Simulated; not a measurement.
## Run report: CH$_{7}$GeO$_{2}$, nudged elastic band (part 1 of 2)

CH$_{7}$GeO$_{2}$, multiplicity 2, computed with UKS B3LYP/def2-SVP.

The run did not end well. It belongs to a series of runs on one base structure; here: band between the two ends.

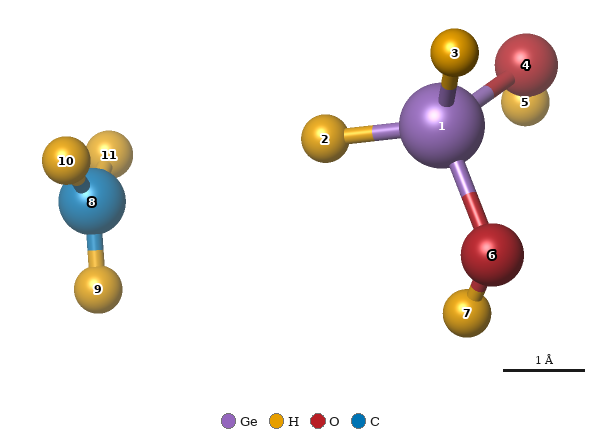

The structure as given in the input (ball-and-stick view, seen at a tilt; atoms are numbered from 1 in the order of the input). Sticks mark near contacts.

**The input**
```yaml
crystal:
  periodic: [false, false, false]
  atoms:
    - { symbol: Ge, position_ang: [0.02006, -0.024679, -0.433257] }
    - { symbol: H, position_ang: [0.053439, 0.137985, 1.105829] }
    - { symbol: H, position_ang: [1.375887, 0.026436, -1.137619] }
    - { symbol: O, position_ang: [-0.916133, 1.300612, -1.177949] }
    - { symbol: H, position_ang: [-1.804315, 1.406838, -0.81324] }
    - { symbol: O, position_ang: [-0.682567, -1.616802, -0.837252] }
    - { symbol: H, position_ang: [-1.376397, -1.898969, -0.227584] }
    - { symbol: C, position_ang: [0.01, -0.007845, 4.227791] }
    - { symbol: H, position_ang: [-0.608294, -0.892683, 4.384845] }
    - { symbol: H, position_ang: [1.092772, -0.107904, 4.143067] }
    - { symbol: H, position_ang: [-0.449953, 0.980509, 4.19307] }
magnetization:
  spin_polarized: true
  initial_magnetization: 1
basis:
  gaussian: { orbitals: def2-SVP }
hamiltonian:
  xc: b3lyp
neb:
  order_check: false
  images: 7
  f_tol: 0.03
  max_iterations: 60
  final_atoms:
    - { symbol: Ge, position_ang: [-0.07403352, -0.011943, -0.58247426] }
    - { symbol: H, position_ang: [0.06943174, 0.0739485, 2.80821546] }
    - { symbol: H, position_ang: [1.29439072, -0.11990168, -1.35537643] }
    - { symbol: O, position_ang: [-0.86078586, 1.40701089, -1.33067033] }
    - { symbol: H, position_ang: [-1.82557026, 1.36582885, -1.25924846] }
    - { symbol: O, position_ang: [-1.1825706, -1.36287962, -1.0278772] }
    - { symbol: H, position_ang: [-0.99494281, -2.18541775, -0.5547667] }
    - { symbol: C, position_ang: [0.07162831, 0.0417255, 3.90779551] }
    - { symbol: H, position_ang: [-0.49006505, -0.83876043, 4.2513364] }
    - { symbol: H, position_ang: [1.10760417, -0.01962143, 4.27048263] }
    - { symbol: H, position_ang: [-0.40058783, 0.95350816, 4.30028437] }
  initial_path:
    images:
      - { positions_ang: [[0.02006, -0.024679, -0.433257], [0.053439, 0.137985, 1.105829], [1.375887, 0.026436, -1.137619], [-0.916133, 1.300612, -1.177949], [-1.804315, 1.406838, -0.81324], [-0.682567, -1.616802, -0.837252], [-1.376397, -1.898969, -0.227584], [0.01, -0.007845, 4.227791], [-0.608294, -0.892683, 4.384845], [1.092772, -0.107904, 4.143067], [-0.449953, 0.980509, 4.19307]] }
      - { positions_ang: [[0.01457207, -0.01885562, -0.32507581], [0.04032751, 0.10353938, 1.27923794], [1.39663484, 0.0189896, -0.98298237], [-0.89586125, 1.33627245, -1.03092987], [-1.80159587, 1.35846512, -0.81256351], [-0.72143115, -1.57393739, -0.77476883], [-1.35526399, -1.90169986, -0.12413321], [0.00831319, -0.00552214, 3.97320885], [-0.59681051, -0.88904784, 4.18404512], [1.08182743, -0.09310438, 4.00188307], [-0.45621328, 0.96839868, 4.03977961]] }
      - { positions_ang: [[0.00908414, -0.01303224, -0.21689462], [0.02721602, 0.06909376, 1.45264687], [1.41738268, 0.01154321, -0.82834573], [-0.87558949, 1.37193289, -0.88391073], [-1.79887674, 1.31009223, -0.81188702], [-0.7602953, -1.53107277, -0.71228566], [-1.33413098, -1.90443072, -0.02068242], [0.00662639, -0.00319928, 3.71862669], [-0.58532703, -0.88541268, 3.98324524], [1.07088287, -0.07830477, 3.86069915], [-0.46247356, 0.95628836, 3.88648923]] }
      - { positions_ang: [[0.00359622, -0.00720886, -0.10871343], [0.01410454, 0.03464814, 1.62605581], [1.43813051, 0.00409681, -0.6737091], [-0.85531774, 1.40759334, -0.7368916], [-1.79615761, 1.26171935, -0.81121053], [-0.79915946, -1.48820816, -0.64980248], [-1.31299796, -1.90716158, 0.08276837], [0.00493958, -0.00087641, 3.46404454], [-0.57384354, -0.88177752, 3.78244536], [1.0599383, -0.06350515, 3.71951522], [-0.46873384, 0.94417804, 3.73319884]] }
      - { positions_ang: [[-0.00189171, -0.00138547, -0.00053224], [0.00099305, 0.00020252, 1.79946475], [1.45887835, -0.00334959, -0.51907247], [-0.83504598, 1.44325379, -0.58987246], [-1.79343848, 1.21334647, -0.81053404], [-0.83802361, -1.44534355, -0.58731931], [-1.29186495, -1.90989244, 0.18621916], [0.00325278, 0.00144645, 3.20946239], [-0.56236005, -0.87814236, 3.58164548], [1.04899374, -0.04870553, 3.5783313], [-0.47499412, 0.93206772, 3.57990846]] }
      - { positions_ang: [[-0.01992716, -0.00402486, -0.14601774], [0.01810272, 0.01863901, 2.05165243], [1.41775644, -0.03248761, -0.72814846], [-0.84148095, 1.43419306, -0.77507193], [-1.80147143, 1.25146706, -0.92271265], [-0.92416036, -1.42472757, -0.69745878], [-1.21763442, -1.97877377, 0.0009727], [0.02034666, 0.01151621, 3.38404567], [-0.5442863, -0.86829688, 3.74906821], [1.06364634, -0.04143451, 3.75136913], [-0.45639255, 0.93742783, 3.76000244]] }
      - { positions_ang: [[-0.03796262, -0.00666424, -0.29150325], [0.03521239, 0.03707551, 2.3038401], [1.37663454, -0.06162563, -0.93722445], [-0.84791592, 1.42513234, -0.9602714], [-1.80950437, 1.28958766, -1.03489125], [-1.0102971, -1.40411158, -0.80759825], [-1.14340388, -2.04765509, -0.18427377], [0.03744054, 0.02158597, 3.55862895], [-0.52621255, -0.85845139, 3.91649094], [1.07829895, -0.03416348, 3.92440696], [-0.43779098, 0.94278794, 3.94009641]] }
      - { positions_ang: [[-0.05599807, -0.00930362, -0.43698875], [0.05232207, 0.055512, 2.55602778], [1.33551263, -0.09076365, -1.14630044], [-0.85435089, 1.41607162, -1.14547086], [-1.81753732, 1.32770826, -1.14706985], [-1.09643385, -1.3834956, -0.91773772], [-1.06917335, -2.11653642, -0.36952023], [0.05453443, 0.03165573, 3.73321223], [-0.5081388, -0.84860591, 4.08391367], [1.09295156, -0.02689245, 4.09744479], [-0.4191894, 0.94814805, 4.12019039]] }
      - { positions_ang: [[-0.07403352, -0.011943, -0.58247426], [0.06943174, 0.0739485, 2.80821546], [1.29439072, -0.11990168, -1.35537643], [-0.86078586, 1.40701089, -1.33067033], [-1.82557026, 1.36582885, -1.25924846], [-1.1825706, -1.36287962, -1.0278772], [-0.99494281, -2.18541775, -0.5547667], [0.07162831, 0.0417255, 3.90779551], [-0.49006505, -0.83876043, 4.2513364], [1.10760417, -0.01962143, 4.27048263], [-0.40058783, 0.95350816, 4.30028437]] }
```

Launched with:
```bash
dft run input.yaml --threads 4 --pin off --max-ram 5120MiB --backend cpu --events-out ev --progress --plain --runs-dir out
```

**Log**
```
Engine: dft, aarch64-unknown-linux-gnu
Functional definition: B3LYP
  parameter a0 = 0.2
  parameter ax = 0.72
  parameter ac = 0.81
  exchange = (1 - a0 - ax)*slater_x + ax*b88_x + a0*exact_x
  correlation = (1 - ac)*vwn_rpa_c + ac*lyp_c
1164 factors; integrals over basis functions are off by at most 3.7e-4 eV
mean field evaluation 1: about -61741.7306 eV, gradient 5.4e1 eV
mean field evaluation 2: about -61718.5433 eV, gradient 9.4e1 eV
mean field evaluation 4: about -61752.4804 eV, gradient 3.2e0 eV
mean field evaluation 8: about -61752.5449 eV, gradient 1.3e-1 eV
mean field evaluation 16: about -61752.5450 eV, gradient 2.4e-5 eV
mean field -61752.54504088 eV, -2269.3641728740 hartree, gradient 2.4e-5 eV, S^2 0.753601; 0 other end points of the search recorded, 0 dependent functions left out
the calculation of the forces begins
reference -61752.54532200 eV, -2269.3641832050 hartree; 31, 30 occupied and 78, 79 virtual orbitals, 1164 factors
1162 factors; integrals over basis functions are off by at most 1.1e-3 eV
mean field evaluation 32: about -61753.7014 eV, gradient 3.7e-4 eV
mean field -61753.70139605 eV, -2269.4066681425 hartree, gradient 3.2e-5 eV, S^2 0.753058; 0 other end points of the search recorded, 0 dependent functions left out
[... from here on the field's lines of each further geometry are left out, up to the last ...]
NEB iter   1: max|band force component| = 3.131e0 eV/Å  barrier→ = 0.2967 eV  barrier← = 1.4531 eV  Δτ_max = 0.2000 Å  (267 SCF iters)
NEB iter   2: max|band force component| = 1.939e0 eV/Å  barrier→ = 0.1563 eV  barrier← = 1.3126 eV  Δτ_max = 0.1968 Å  (230 SCF iters)
NEB iter   3: max|band force component| = 4.297e0 eV/Å  barrier→ = 0.1266 eV  barrier← = 1.2829 eV  Δτ_max = 0.1002 Å  (225 SCF iters)
NEB iter   4: max|band force component| = 9.929e-1 eV/Å  barrier→ = 0.1201 eV  barrier← = 1.2765 eV  Δτ_max = 0.1979 Å  (219 SCF iters)
NEB iter   5: max|band force component| = 6.035e0 eV/Å  barrier→ = 1.0220 eV  barrier← = 2.1783 eV  Δτ_max = 0.1000 Å  (224 SCF iters)
NEB iter   6: max|band force component| = 3.606e0 eV/Å  barrier→ = 0.3562 eV  barrier← = 1.5126 eV  Δτ_max = 0.2000 Å  (221 SCF iters)
NEB iter   7: max|band force component| = 1.883e0 eV/Å  barrier→ = 0.2612 eV  barrier← = 1.4175 eV  Δτ_max = 0.1982 Å  (225 SCF iters)
NEB iter   8: max|band force component| = 1.203e0 eV/Å  barrier→ = 0.2102 eV  barrier← = 1.3665 eV  Δτ_max = 0.1994 Å  (221 SCF iters)
NEB iter   9: max|band force component| = 6.668e-1 eV/Å  barrier→ = 0.0486 eV  barrier← = 1.2050 eV  Δτ_max = 0.1990 Å  (213 SCF iters)
NEB iter  10: max|band force component| = 5.701e0 eV/Å  barrier→ = 1.1539 eV  barrier← = 2.3103 eV  Δτ_max = 0.1032 Å  (226 SCF iters)
NEB iter  11: max|band force component| = 9.445e-1 eV/Å  barrier→ = 0.2272 eV  barrier← = 1.3835 eV  Δτ_max = 0.2000 Å  (211 SCF iters)
NEB iter  12: max|band force component| = 7.864e-1 eV/Å  barrier→ = 0.0731 eV  barrier← = 1.2294 eV  Δτ_max = 0.1885 Å  (217 SCF iters)
NEB iter  13: max|band force component| = 2.665e0 eV/Å  barrier→ = 0.4551 eV  barrier← = 1.6114 eV  Δτ_max = 0.1030 Å  (216 SCF iters)
NEB iter  14: max|band force component| = 6.807e-1 eV/Å  barrier→ = 0.1303 eV  barrier← = 1.2866 eV  Δτ_max = 0.2000 Å  (212 SCF iters)
NEB iter  15: max|band force component| = 2.756e-1 eV/Å  barrier→ = 0.0416 eV  barrier← = 1.1980 eV  CI = image 3  Δτ_max = 0.2000 Å  (220 SCF iters)
NEB iter  16: max|band force component| = 9.035e0 eV/Å  barrier→ = 2.3236 eV  barrier← = 3.4800 eV  CI = image 1  Δτ_max = 0.1004 Å  (228 SCF iters)
NEB iter  17: max|band force component| = 8.194e0 eV/Å  barrier→ = 2.0164 eV  barrier← = 3.1727 eV  CI = image 1  Δτ_max = 0.1977 Å  (213 SCF iters)
NEB iter  18: max|band force component| = 7.034e0 eV/Å  barrier→ = 1.8125 eV  barrier← = 2.9688 eV  CI = image 1  Δτ_max = 0.1990 Å  (211 SCF iters)
NEB iter  19: max|band force component| = 4.334e0 eV/Å  barrier→ = 0.6976 eV  barrier← = 1.8539 eV  CI = image 2  Δτ_max = 0.1021 Å  (229 SCF iters)
NEB iter  20: max|band force component| = 4.586e0 eV/Å  barrier→ = 0.6652 eV  barrier← = 1.8216 eV  CI = image 2  Δτ_max = 0.0501 Å  (214 SCF iters)
NEB iter  21: max|band force component| = 3.877e0 eV/Å  barrier→ = 0.6195 eV  barrier← = 1.7759 eV  CI = image 2  Δτ_max = 0.1039 Å  (217 SCF iters)
NEB iter  22: max|band force component| = 3.059e0 eV/Å  barrier→ = 0.4019 eV  barrier← = 1.5582 eV  CI = image 2  Δτ_max = 0.2000 Å  (219 SCF iters)
NEB iter  23: max|band force component| = 2.450e0 eV/Å  barrier→ = 0.1939 eV  barrier← = 1.3503 eV  CI = image 4  Δτ_max = 0.2000 Å  (221 SCF iters)
NEB iter  24: max|band force component| = 9.904e-1 eV/Å  barrier→ = 0.1153 eV  barrier← = 1.2717 eV  CI = image 2  Δτ_max = 0.2000 Å  (215 SCF iters)
NEB iter  25: max|band force component| = 8.386e-1 eV/Å  barrier→ = 0.0603 eV  barrier← = 1.2166 eV  CI = image 4  Δτ_max = 0.2000 Å  (220 SCF iters)
NEB iter  26: max|band force component| = 5.254e-1 eV/Å  barrier→ = 0.1153 eV  barrier← = 1.2716 eV  CI = image 4  Δτ_max = 0.2000 Å  (214 SCF iters)
NEB iter  27: max|band force component| = 1.053e0 eV/Å  barrier→ = 0.2246 eV  barrier← = 1.3810 eV  CI = image 1  Δτ_max = 0.1016 Å  (221 SCF iters)
NEB iter  28: max|band force component| = 1.590e0 eV/Å  barrier→ = 0.1496 eV  barrier← = 1.3059 eV  CI = image 2  Δτ_max = 0.0501 Å  (215 SCF iters)
NEB iter  29: max|band force component| = 1.429e0 eV/Å  barrier→ = 0.1420 eV  barrier← = 1.2984 eV  CI = image 4  Δτ_max = 0.1004 Å  (213 SCF iters)
NEB iter  30: max|band force component| = 3.167e-1 eV/Å  barrier→ = 0.1390 eV  barrier← = 1.2954 eV  CI = image 4  Δτ_max = 0.2000 Å  (216 SCF iters)
NEB iter  31: max|band force component| = 1.316e0 eV/Å  barrier→ = 0.3051 eV  barrier← = 1.4615 eV  CI = image 3  Δτ_max = 0.1000 Å  (218 SCF iters)
NEB iter  32: max|band force component| = 9.919e-1 eV/Å  barrier→ = 0.2415 eV  barrier← = 1.3979 eV  CI = image 3  Δτ_max = 0.2000 Å  (211 SCF iters)
NEB iter  33: max|band force component| = 1.118e0 eV/Å  barrier→ = 0.3148 eV  barrier← = 1.4711 eV  CI = image 2  Δτ_max = 0.1003 Å  (222 SCF iters)
NEB iter  34: max|band force component| = 1.629e0 eV/Å  barrier→ = 0.2745 eV  barrier← = 1.4309 eV  CI = image 2  Δτ_max = 0.0995 Å  (213 SCF iters)
NEB iter  35: max|band force component| = 1.653e0 eV/Å  barrier→ = 0.2216 eV  barrier← = 1.3780 eV  CI = image 2  Δτ_max = 0.1985 Å  (211 SCF iters)
NEB iter  36: max|band force component| = 1.365e0 eV/Å  barrier→ = 0.2716 eV  barrier← = 1.4280 eV  CI = image 3  Δτ_max = 0.2000 Å  (224 SCF iters)
NEB iter  37: max|band force component| = 9.655e-1 eV/Å  barrier→ = 0.0651 eV  barrier← = 1.2214 eV  CI = image 4  Δτ_max = 0.2000 Å  (213 SCF iters)
NEB iter  38: max|band force component| = 9.023e-1 eV/Å  barrier→ = 0.0770 eV  barrier← = 1.2333 eV  CI = image 4  Δτ_max = 0.2000 Å  (221 SCF iters)
NEB iter  39: max|band force component| = 1.560e0 eV/Å  barrier→ = 0.2268 eV  barrier← = 1.3831 eV  CI = image 1  Δτ_max = 0.1020 Å  (223 SCF iters)
NEB iter  40: max|band force component| = 1.437e0 eV/Å  barrier→ = 0.1980 eV  barrier← = 1.3544 eV  CI = image 1  Δτ_max = 0.2000 Å  (217 SCF iters)
NEB iter  41: max|band force component| = 1.484e0 eV/Å  barrier→ = 0.2769 eV  barrier← = 1.4332 eV  CI = image 2  Δτ_max = 0.1000 Å  (227 SCF iters)
NEB iter  42: max|band force component| = 7.323e-1 eV/Å  barrier→ = 0.0984 eV  barrier← = 1.2548 eV  CI = image 4  Δτ_max = 0.1995 Å  (217 SCF iters)
NEB iter  43: max|band force component| = 2.461e-1 eV/Å  barrier→ = 0.0826 eV  barrier← = 1.2389 eV  CI = image 4  Δτ_max = 0.1998 Å  (213 SCF iters)
NEB iter  44: max|band force component| = 1.403e0 eV/Å  barrier→ = 0.2469 eV  barrier← = 1.4032 eV  CI = image 3  Δτ_max = 0.1010 Å  (212 SCF iters)
NEB iter  45: max|band force component| = 1.112e0 eV/Å  barrier→ = 0.1690 eV  barrier← = 1.3254 eV  CI = image 3  Δτ_max = 0.2000 Å  (218 SCF iters)
NEB iter  46: max|band force component| = 2.226e0 eV/Å  barrier→ = 0.4006 eV  barrier← = 1.5570 eV  CI = image 1  Δτ_max = 0.1033 Å  (229 SCF iters)
NEB iter  47: max|band force component| = 1.419e0 eV/Å  barrier→ = 0.3542 eV  barrier← = 1.5105 eV  CI = image 1  Δτ_max = 0.1001 Å  (217 SCF iters)
NEB iter  48: max|band force component| = 1.203e0 eV/Å  barrier→ = 0.2464 eV  barrier← = 1.4028 eV  CI = image 1  Δτ_max = 0.2000 Å  (216 SCF iters)
NEB iter  49: max|band force component| = 2.070e0 eV/Å  barrier→ = 0.3913 eV  barrier← = 1.5477 eV  CI = image 2  Δτ_max = 0.1002 Å  (216 SCF iters)
NEB iter  50: max|band force component| = 1.494e0 eV/Å  barrier→ = 0.1876 eV  barrier← = 1.3440 eV  CI = image 2  Δτ_max = 0.2000 Å  (209 SCF iters)
NEB iter  51: max|band force component| = 1.572e0 eV/Å  barrier→ = 0.4933 eV  barrier← = 1.6497 eV  CI = image 1  Δτ_max = 0.1033 Å  (226 SCF iters)
NEB iter  52: max|band force component| = 7.534e-1 eV/Å  barrier→ = 0.1494 eV  barrier← = 1.3058 eV  CI = image 1  Δτ_max = 0.2000 Å  (211 SCF iters)
NEB iter  53: max|band force component| = 6.343e-1 eV/Å  barrier→ = 0.1074 eV  barrier← = 1.2637 eV  CI = image 1  Δτ_max = 0.1971 Å  (211 SCF iters)
NEB iter  54: max|band force component| = 2.351e0 eV/Å  barrier→ = 0.6017 eV  barrier← = 1.7581 eV  CI = image 4  Δτ_max = 0.1018 Å  (226 SCF iters)
NEB iter  55: max|band force component| = 2.330e0 eV/Å  barrier→ = 0.5596 eV  barrier← = 1.7159 eV  CI = image 4  Δτ_max = 0.2000 Å  (214 SCF iters)
NEB iter  56: max|band force component| = 1.848e0 eV/Å  barrier→ = 0.3235 eV  barrier← = 1.4799 eV  CI = image 4  Δτ_max = 0.1999 Å  (221 SCF iters)
NEB iter  57: max|band force component| = 2.485e0 eV/Å  barrier→ = 0.6531 eV  barrier← = 1.8095 eV  CI = image 1  Δτ_max = 0.0999 Å  (230 SCF iters)
NEB iter  58: max|band force component| = 2.302e0 eV/Å  barrier→ = 0.5637 eV  barrier← = 1.7201 eV  CI = image 1  Δτ_max = 0.1970 Å  (212 SCF iters)
NEB iter  59: max|band force component| = 1.098e0 eV/Å  barrier→ = 0.2907 eV  barrier← = 1.4470 eV  CI = image 4  Δτ_max = 0.2000 Å  (228 SCF iters)
the calculation of the forces begins
reference -61753.75850276 eV, -2269.4087667757 hartree; 31, 30 occupied and 78, 79 virtual orbitals, 1159 factors
these checks for a lower state are left out or cut short: starts, cluster_reference, orbital_swaps, neighbouring_geometries, increment
1162 factors; integrals over basis functions are off by at most 1.1e-3 eV
mean field -61753.69773867 eV, -2269.4065337365 hartree, gradient 5.5e-5 eV, S^2 0.753043; 0 other end points of the search recorded, 0 dependent functions left out
the calculation of the forces begins
reference -61753.69801560 eV, -2269.4065439135 hartree; 31, 30 occupied and 78, 79 virtual orbitals, 1162 factors
NEB iter  60: max|band force component| = 8.206e-1 eV/Å  barrier→ = 0.1408 eV  barrier← = 1.2971 eV  CI = image 4  Δτ_max = 0.2000 Å  (212 SCF iters)
```

Timing: the B3LYP/def2-SVP path search behind this (11 atoms in its input) lasted 16 min of wall time on 4 threads of Arm Neoverse V1, with a peak memory of 0.37 GiB. The host was shared, and the program was a development build.
